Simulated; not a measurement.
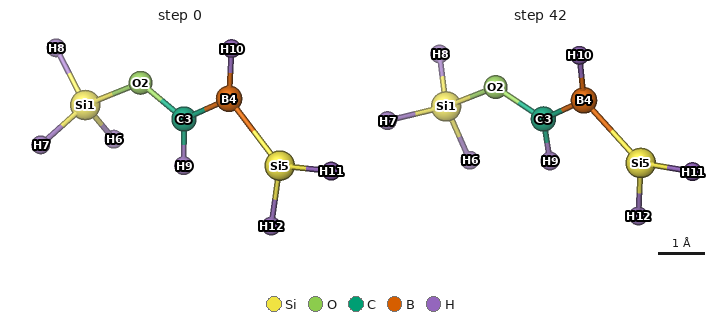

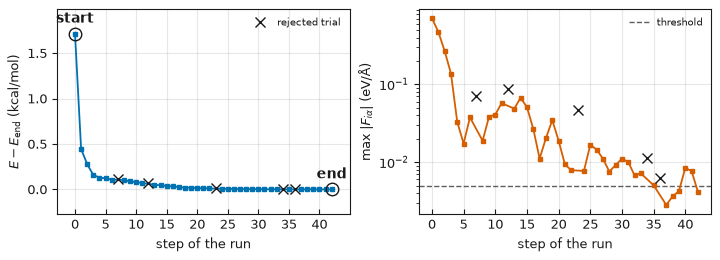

First and last geometry of a relaxation of CH7BOSi2, with the history of the run. A ball-and-stick model, seen from a free direction.

The start comes from PBE-D4/def2-SVP.

These are results of RKS PBE0-D4/def2-TZVP, not measurements.

The input:
```yaml
crystal:
  periodic: [false, false, false]
  atoms:
    - {symbol: Si, position_ang: [-1.750355, -1.456293, 1.254762]}
    - {symbol: O, position_ang: [-1.244944, -0.488163, -0.065955]}
    - {symbol: C, position_ang: [-0.023888, 0.063342, -0.200414]}
    - {symbol: B, position_ang: [0.349531, 0.976495, -1.326383]}
    - {symbol: Si, position_ang: [2.152812, 1.491922, -1.066004]}
    - {symbol: H, position_ang: [-0.718504, -2.519018, 1.512533]}
    - {symbol: H, position_ang: [-1.909961, -0.591388, 2.472478]}
    - {symbol: H, position_ang: [-3.057389, -2.046786, 0.836131]}
    - {symbol: H, position_ang: [0.691674, -0.228354, 0.602897]}
    - {symbol: H, position_ang: [-0.387721, 1.320599, -2.225626]}
    - {symbol: H, position_ang: [3.018539, 2.424961, -1.871432]}
    - {symbol: H, position_ang: [2.957305, 0.997484, 0.111114]}
basis:
  gaussian: {orbitals: def2-TZVP}
hamiltonian: {xc: pbe0, dispersion: d4}
relax: {f_tol: 0.005, max_steps: 150}
```

Run as
```bash
dft run in.yaml --threads 4 --pin off --events-out ev --progress --plain --max-ram 10444MiB
```

Q: Read the history and describe the run.

A: It converged. The energy falls by 1.72 kcal/mol in 37 accepted moves (42 points after the start). The largest force component goes from 0.71 to 0.0042 eV/Å. The line search rejected the trial steps at points 7, 12, 23, 34, 36 of the run, counted from 0. The forces were under the threshold at step 37 (counted from 0), but the run went on from there. The largest moves after the best rigid fit, 0.67 Å, are those of H6 and H8. By element the largest moves are H 0.67 Å, O 0.20 Å, B 0.18 Å, Si 0.14 Å, C 0.05 Å. Near-neighbour distances that change, for instance: Si1–O2 1.714 → 1.667 Å, B4–H10 1.213 → 1.191 Å, Si1–H7 1.502 → 1.482 Å, B4–Si5 1.893 → 1.873 Å. Among the angles between lasting bonds that change: C3–B4–Si5 107.5° → 104.6°, Si5–B4–H10 127.1° → 129.4°. Among other motions, groups turn about Si1–O2 by about 40°.

```csv
step,"E − E(0), kcal/mol","largest force component, eV/Å",note
0,0.00,0.7105,
1,-1.27,0.4734,
2,-1.44,0.2696,
3,-1.56,0.1379,
4,-1.58,0.0327,
5,-1.59,0.0174,
6,-1.61,0.0377,
7,-1.60,0.0713,rejected
8,-1.61,0.0189,
9,-1.63,0.0381,
10,-1.63,0.0410,
12,-1.64,0.0862,rejected
13,-1.66,0.0488,
15,-1.68,0.0509,
17,-1.69,0.0111,
18,-1.70,0.0204,
20,-1.70,0.0189,
22,-1.70,0.0079,
23,-1.70,0.0470,rejected
25,-1.71,0.0168,
27,-1.71,0.0111,
29,-1.71,0.0092,
30,-1.71,0.0111,
32,-1.71,0.0068,
34,-1.71,0.0112,rejected
35,-1.71,0.0051,
37,-1.71,0.0028,
39,-1.71,0.0042,
40,-1.71,0.0085,
42,-1.72,0.0042,
```

Cost: the PBE0-D4/def2-TZVP relaxation behind this (12 atoms in its input) needed 2.4 min of wall time on 4 threads of Arm Neoverse V2. The host was shared, and the program was a development build.
